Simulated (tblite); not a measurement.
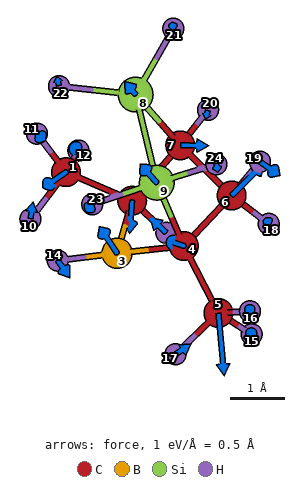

Starting geometry of C$_{6}$H$_{15}$BSi$_{2}$ with the computed forces as blue arrows. A ball-and-stick model, seen from a free direction.

Theory: tblite, GFN2-xTB geometry optimisation, gas phase. 

**Is this structure relaxed? If not, where do the atoms go?**

It isn't relaxed: the largest force vector, on a C atom, is 2.41 eV/Å. The final displacements have little in common with the starting forces (cosine between the two patterns 0.21). The energy falls by 116.3 kJ/mol in 103 geometry steps. The atom that moves furthest after the best rigid fit is an H atom (1.06 Å). Largest moves by element: H 1.06 Å, Si 0.35 Å, C 0.24 Å, B 0.20 Å. Among the contacts that change: C–Si 1.865 → 1.958 Å, C–C 1.470 → 1.522 Å, C–C 1.497 → 1.546 Å, Si–Si 2.268 → 2.313 Å. Among the angles between lasting bonds that change: Si–Si–H 110.8° → 120.9°, H–Si–H 114.8° → 105.4°, Si–Si–H 111.9° → 120.8°. Among other motions, torsion angles change about C–C by about 25°, C–C by about 20°. Cost: 2.1 s on 1 thread of Arm Neoverse N1, with other jobs on the host.
